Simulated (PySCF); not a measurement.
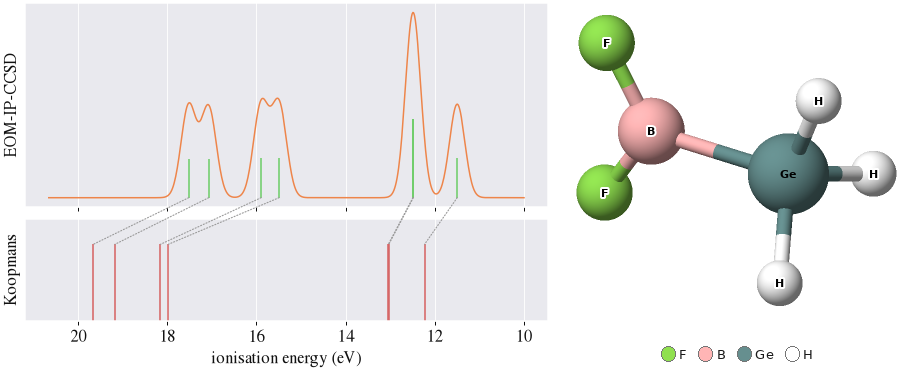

Valence photoelectron lines of BGeH₃F₂, SMILES F[B](F)[GeH3], singlet: vertical EOM-IP-CCSD/aug-cc-pVDZ (frozen core, PySCF 2.14.0, at a PBE0-D3(BJ)/def2-SVP geometry (no frequency check); 7 lines, one for each of the 7 highest orbitals, so a line of a deeper orbital can be missing among them) above, Hartree-Fock orbital energies with the sign turned below, non-relativistic; dotted lines join each line to its leading orbital. Stick heights are one-hole weights (summed over degenerate lines), not cross-sections; Gaussian width 0.40 eV.

Question: What is the first vertical ionisation energy, and how far is Koopmans' value off?

Answer: 11.49 eV from the HOMO; Koopmans gives 12.23 eV, 0.73 eV too high.

Question: List the lines.

Answer:
```tsv
hole	EOM-IP-CCSD (eV)	Koopmans (eV)	one-hole weight
HOMO	11.49	12.23	0.96
HOMO-1	12.48	13.03	0.95
HOMO-2	12.49	13.04	0.95
HOMO-3	15.49	17.98	0.95
HOMO-4	15.90	18.15	0.94
HOMO-5	17.07	19.18	0.92
HOMO-6	17.52	19.66	0.94
```

Known limits of this run: small basis, so the lines can lie some tenths of an eV too low.

Time and hardware: the PySCF run behind this (7 atoms in its input) took 2.4 min of wall time on one thread (processor not recorded).
